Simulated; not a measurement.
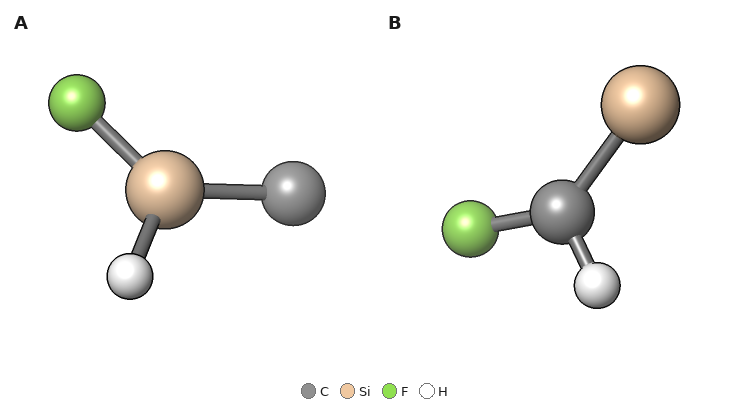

2 stationary structures of one formula. Geometries: PBE0-D4/def2-TZVP. Electronic energies: RHF-CCSD(T) (frozen core)/def2-TZVPP, without zero-point energy. No frequency run is at hand to confirm each as a minimum.

Which is lowest in energy, and by how much?

Answer. B is lowest (Cs); A lies 1.464 eV above it (Cs).

Timing: of two timed runs behind this (CCSD(T)/def2-TZVPP; inputs of 4 atoms), the shorter needed 4.9 s of wall time and the longer 7 s, on 2 threads of Arm Neoverse V1. The hosts were shared with other jobs. The program was a development build.
